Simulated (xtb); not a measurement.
# GFN0-xTB run of C2H7GeOS− (SMILES CSC[O][GeH2-])

Aim: the energy change on altering one bond length of C2H7GeOS− at GFN0-xTB, from 2 runs. 

Program for the calculation: xtb 6.7.1.

**1. Starting point**

The species is C2H7GeOS− (12 atoms), meant as a singlet with charge -1. SMILES: `CSC[O][GeH2-]`. Geometry: a GFN2-xTB relaxation, a rough one for these elements and not checked as a minimum. This is one conformer, not always the lowest.

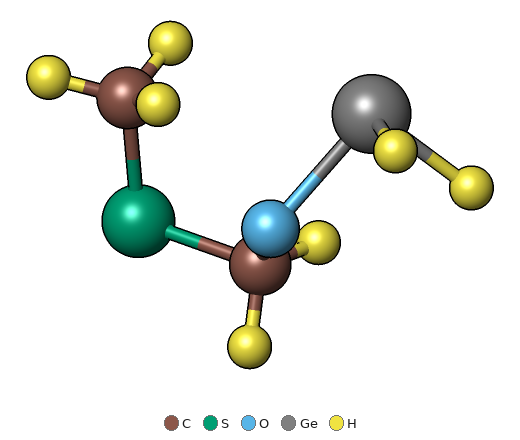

The structure, seen from a chosen angle (carbon brown, sulfur teal, oxygen blue, germanium grey, hydrogen yellow).

**2. Energy and gradient at GFN0-xTB**

start.xyz

```xyz
12

C     -1.82656    -0.33713     0.64068
S     -0.68834     0.26472     1.90523
C      0.87041     0.51246     0.79940
O      0.58823     0.86282    -0.42440
Ge     0.76731    -0.60068    -1.84086
H     -1.73117    -1.41553     0.53274
H     -1.54904     0.16440    -0.28471
H     -2.83760    -0.07048     0.93296
H      1.39360     1.29114     1.37799
H      1.39908    -0.44556     0.92106
H      2.45918    -0.78066    -1.56268
H      1.15489     0.55450    -2.99739
```

The run is started by

```sh
$ xtb start.xyz --chrg -1 --grad --gfn 0 --json > run.log 2> xtb.err
```

The program printed:

```text
* xtb version 6.7.1
[...]
          :  # basis functions                  46          :
[...]
          :  # electrons                        32          :
[...]
 Zeroth order Hamiltonian       ...        0 min,  0.000 sec (  9.081%)
[...]
         ::                     SUMMARY                     ::
         :::::::::::::::::::::::::::::::::::::::::::::::::::::
         :: total energy             -18.127900472556 Eh    ::
         :: gradient norm              0.079857438290 Eh/a0 ::
         :: HOMO-LUMO gap              4.031517322616 eV    ::
         ::.................................................::
         :: H0 energy                -17.024724132224 Eh    ::
         :: repulsion energy           0.122339973488 Eh    ::
         :: electrostat energy        -1.211635174674 Eh    ::
         :: -> Gsolv                   0.000000000000 Eh    ::
         ::    -> Gsasa                0.000000000000 Eh    ::
         ::    -> Gshift               0.000000000000 Eh    ::
         :: dispersion energy         -0.004107770458 Eh    ::
         :: short-range corr.         -0.009773368688 Eh    ::
         :: add. restraining           0.000000000000 Eh    ::
         :: total charge              -1.000000000000 e     ::
         :::::::::::::::::::::::::::::::::::::::::::::::::::::
[...]
        16        2.0000           -0.3939961             -10.7212 (HOMO)
        17                         -0.2458405              -6.6897 (LUMO)
[...]
     #   Z          covCN         q      C6AA      α(0)
     1   6 C        3.745    -0.333    30.836     8.016
     2  16 S        1.927    -0.213   147.448    20.473
     3   6 C        3.685     0.212    19.507     6.395
     4   8 O        1.547    -0.632    25.833     6.870
     5  32 Ge       2.323     0.477   246.134    31.362
     6   1 H        0.925    -0.003     3.117     2.761
     7   1 H        0.925     0.078     1.999     2.211
     8   1 H        0.925    -0.004     3.122     2.763
     9   1 H        0.923    -0.070     4.625     3.363
    10   1 H        0.923    -0.082     4.967     3.485
    11   1 H        0.773    -0.214    12.236     5.508
    12   1 H        0.830    -0.217    12.323     5.506
[...]
     #   Z sym  total        # sym  WBO       # sym  WBO       # sym  WBO
 ---------------------------------------------------------------------------
     1   6 C    3.969 --     2 S    1.017     8 H    0.976     6 H    0.971
                             7 H    0.944
     2  16 S    2.019 --     1 C    1.017     3 C    0.866
     3   6 C    3.945 --     4 O    1.123     9 H    0.956    10 H    0.941
                             2 S    0.866
     4   8 O    2.137 --     3 C    1.123     5 Ge   0.825
     5  32 Ge   2.818 --    12 H    0.930    11 H    0.922     4 O    0.825
     6   1 H    0.988 --     1 C    0.971
     7   1 H    0.992 --     1 C    0.944
     8   1 H    0.982 --     1 C    0.976
     9   1 H    1.003 --     3 C    0.956
    10   1 H    0.992 --     3 C    0.941
    11   1 H    0.932 --     5 Ge   0.922
[...]
          | TOTAL ENERGY              -18.127900472556 Eh   |
          | GRADIENT NORM               0.079857438290 Eh/α |
          | HOMO-LUMO GAP               4.031517322616 eV   |
           -------------------------------------------------
[...]
```

Standard error:

```text
normal termination of xtb
```

Wall time 0.043 s (1 thread of Intel Xeon Platinum 8488C (Sapphire Rapids), shared host).

**3. The distorted shape**

input.inp

```
$chrg -1
$spin 0
$end
```

coord

```
$coord
     -4.330609770760     -3.256674634683      3.833362356135  c
     -2.179685701188     -2.119342966577      6.223015527030  s
      0.765924895572     -1.651182216462      4.133299686635  c
      0.232681977725     -0.989097771438      1.820652855318  o
      0.571094132123     -3.754711954828     -0.856068611169  ge
     -4.150348795732     -5.294555287479      3.629385318243  h
     -3.806172976654     -2.308920291399      2.084628697667  h
     -6.241198471802     -2.752779163551      4.385691507840  h
      1.754610706715     -0.179690277738      5.226676325083  h
      1.764966405878     -3.461577638376      4.363203766957  h
      3.768265070594     -4.094824862738     -0.330384597821  h
      2.182425804069      1.047853136105     -5.664246188692  h
$end
```

The run is started by

```sh
$ xtb coord -I input.inp --grad --gfn 0 > run.log 2> xtb.err
```

The program printed, shortened:

```text
* xtb version 6.7.1
[...]
          :  # basis functions                  46          :
[...]
          :  # electrons                        32          :
[...]
 Zeroth order Hamiltonian       ...        0 min,  0.000 sec ( 10.515%)
[...]
         ::                     SUMMARY                     ::
         :::::::::::::::::::::::::::::::::::::::::::::::::::::
         :: total energy             -18.062925553431 Eh    ::
         :: gradient norm              0.080890735849 Eh/a0 ::
         :: HOMO-LUMO gap              2.091789374178 eV    ::
         ::.................................................::
         :: H0 energy                -16.956294261074 Eh    ::
         :: repulsion energy           0.120333699605 Eh    ::
         :: electrostat energy        -1.213045708614 Eh    ::
         :: -> Gsolv                   0.000000000000 Eh    ::
         ::    -> Gsasa                0.000000000000 Eh    ::
         ::    -> Gshift               0.000000000000 Eh    ::
         :: dispersion energy         -0.004145914660 Eh    ::
         :: short-range corr.         -0.009773368688 Eh    ::
         :: add. restraining           0.000000000000 Eh    ::
         :: total charge              -1.000000000000 e     ::
         :::::::::::::::::::::::::::::::::::::::::::::::::::::
[...]
        16        2.0000           -0.3946947             -10.7402 (HOMO)
        17                         -0.3178228              -8.6484 (LUMO)
[...]
          | TOTAL ENERGY              -18.062925553431 Eh   |
          | GRADIENT NORM               0.080890735849 Eh/α |
          | HOMO-LUMO GAP               2.091789374178 eV   |
           -------------------------------------------------
[...]
```

Standard error:

```text
normal termination of xtb
```

Run time: 0.043 s. Hardware: 1 thread of Intel Xeon Platinum 8488C (Sapphire Rapids), shared host.

**4. What came out**

Level: GFN0-xTB.

| quantity | value |
| --- | --- |
| first shape: total energy | -18.12790 Eh |
| first shape: HOMO energy | -10.72 eV |
| first shape: LUMO energy | -6.69 eV |
| first shape: HOMO–LUMO gap | 4.03 eV |
| first shape: dispersion energy | -10.78 kJ/mol |
| first shape: largest force on an atom | 2.546 eV/Å |
| first shape: mean polarisability (D4 model) | 98.7 bohr³ |
| distorted shape: total energy | -18.06293 Eh |
| distorted shape: HOMO energy | -10.74 eV |
| distorted shape: LUMO energy | -8.65 eV |
| distorted shape: HOMO–LUMO gap | 2.09 eV |
| distorted shape: dispersion energy | -10.89 kJ/mol |
| distorted shape: largest force on an atom | 2.718 eV/Å |
| distorted shape: mean polarisability (D4 model) | 106.2 bohr³ |
| energy change with the Ge5–H12 bond stretched from 1.680 to 3.696 Å | 1.768 eV |

What this shows: With the Ge5–H12 bond stretched from 1.680 to 3.696 Å the energy rises by 1.77 eV (171 kJ/mol). The first shape isn't relaxed at this level, so the change isn't measured from a minimum. The largest force (first shape) is 2.55 eV/Å: the shape isn't a stationary point for this species at this level.
